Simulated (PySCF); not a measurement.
NMR shielding calculation, with input and output: C₇H₈S

The run: NMR shielding calculation of C₇H₈S, SMILES SCc1ccccc1. Method and program: GIAO BHandHLYP/def2-SVP NMR shielding, non-relativistic, gas phase (PySCF 2.14.0).

The geometry comes from this level: GFN2-xTB. Figures and captions count atoms from 1; the log counts them from 0 in places.

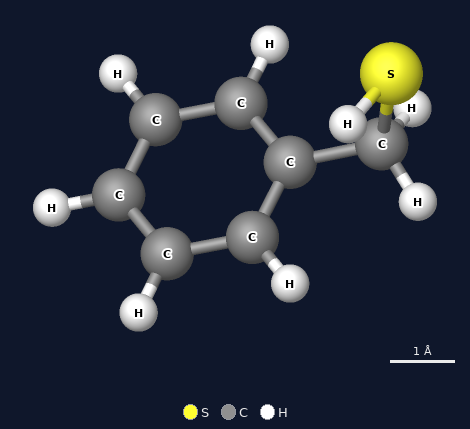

*The input geometry (ball-and-stick view, seen at a tilt).*

### The input
```
{"job": {"xc": "BHandHLYP", "basis": "def2-SVP", "grid": 1, "scf": {"level_shift": 0.2}, "kind": "nmr", "pop": false}, "charge": 0, "multiplicity": 1}
S     -2.996216     0.231006     0.761286
C     -1.898828    -0.674509    -0.408719
C     -0.467635    -0.314149    -0.188345
C      0.145457     0.649608    -0.979930
C      1.464159     1.003818    -0.757498
C      2.181440     0.403765     0.263117
C      1.574978    -0.552171     1.061051
C      0.257801    -0.908087     0.837900
H     -2.588635     1.449821     0.413960
H     -2.231428    -0.437264    -1.419023
H     -2.090518    -1.725357    -0.195709
H     -0.411831     1.121084    -1.777854
H      1.931641     1.750617    -1.382315
H      3.210379     0.681337     0.437146
H      2.130163    -1.021860     1.859507
H     -0.218527    -1.648717     1.464014
```

The first line tells a small driver script what to run in PySCF; the rest is the geometry in Å.

Launched with:
```bash
OMP_NUM_THREADS=1 python <driver script> task.json out
```

### The program's output
```
final grid: 62352 points
cycle   1  E = -669.1976039668  dE =  1.537e+00  |g| = 3.918e-01  |ddm| = 4.747e+00
cycle   2  E = -669.2474703182  dE = -4.987e-02  |g| = 1.689e-01  |ddm| = 8.608e-01
cycle   3  E = -669.2550367560  dE = -7.566e-03  |g| = 4.797e-02  |ddm| = 3.131e-01
cycle   4  E = -669.2557959162  dE = -7.592e-04  |g| = 1.381e-02  |ddm| = 1.058e-01
cycle   5  E = -669.2558738097  dE = -7.789e-05  |g| = 3.643e-03  |ddm| = 3.657e-02
cycle   6  E = -669.2558817831  dE = -7.973e-06  |g| = 1.414e-03  |ddm| = 1.348e-02
cycle   7  E = -669.2558831360  dE = -1.353e-06  |g| = 4.698e-04  |ddm| = 5.495e-03
cycle   8  E = -669.2558833379  dE = -2.018e-07  |g| = 1.746e-04  |ddm| = 2.120e-03
cycle   9  E = -669.2558833714  dE = -3.357e-08  |g| = 7.212e-05  |ddm| = 8.976e-04
cycle  10  E = -669.2558833772  dE = -5.756e-09  |g| = 3.065e-05  |ddm| = 3.424e-04
cycle  11  E = -669.2558833784  dE = -1.189e-09  |g| = 1.222e-05  |ddm| = 1.488e-04
cycle  12  E = -669.2558833786  dE = -2.110e-10  |g| = 5.826e-06  |ddm| = 5.774e-05
level shift removed, Fock matrix diagonalised once more
converged SCF energy = -669.2558833786

GIAO shielding tensors (ppm)
atom      isotropic    diamagn.    paramagn.     s11        s22        s33       span
  0 S      574.873    1053.318    -478.445    422.828    542.482    759.309    336.480
  1 C      161.772     243.539     -81.767    150.202    155.508    179.607     29.404
  2 C       52.542     258.079    -205.537    -39.740     10.881    186.485    226.225
  3 C       70.455     252.895    -182.440    -29.137     62.038    178.463    207.600
  4 C       68.101     250.939    -182.838    -37.624     51.942    189.985    227.608
  5 C       70.442     250.870    -180.428    -34.022     53.536    191.811    225.833
  6 C       67.537     250.792    -183.255    -38.614     50.932    190.292    228.906
  7 C       67.024     252.197    -185.173    -32.799     52.430    181.440    214.239
  8 H       31.082      31.336      -0.254     23.882     31.174     38.189     14.307
  9 H       28.170      30.222      -2.052     23.204     27.351     33.955     10.751
 10 H       28.881      29.876      -0.994     24.452     27.493     34.700     10.248
 11 H       24.880      34.164      -9.285     21.214     23.613     29.811      8.597
 12 H       24.713      31.034      -6.321     21.185     25.069     27.884      6.699
 13 H       24.809      30.140      -5.331     21.372     25.421     27.636      6.263
 14 H       24.612      30.769      -6.157     21.098     24.893     27.845      6.747
 15 H       24.502      33.339      -8.837     20.695     22.921     29.891      9.196
```

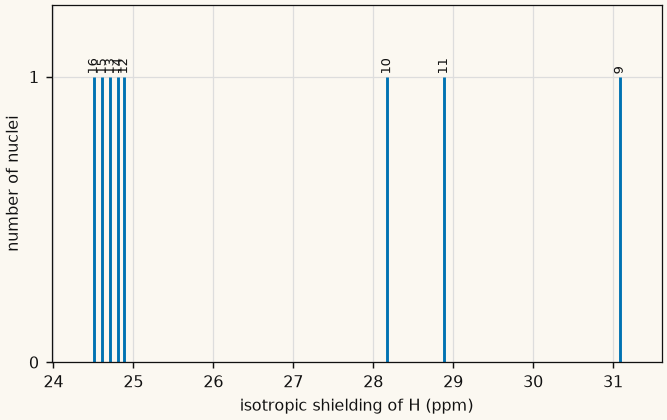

*Isotropic shieldings of the hydrogen nuclei in this fixed geometry, labelled by atom number; shielding grows to the right, so chemical shift grows to the left.*

The least shielded is H16 (24.5 ppm), the most shielded H9 (31.1 ppm).

### Key numbers

```tsv
quantity	value
outcome	converged
total energy	−669.255883 hartree
HOMO	−7.51 eV
LUMO	0.76 eV
dipole moment	1.42 D
isotropic shielding, S	574.9 ppm
isotropic shielding, C	52.5 to 161.8 ppm
isotropic shielding, H	24.5 to 31.1 ppm
hardware	1 CPU thread, shared host
wall time	16 s
peak memory	0.89 GiB
```

Hardware used: one thread of Arm Neoverse V1. The machine was shared with other jobs.
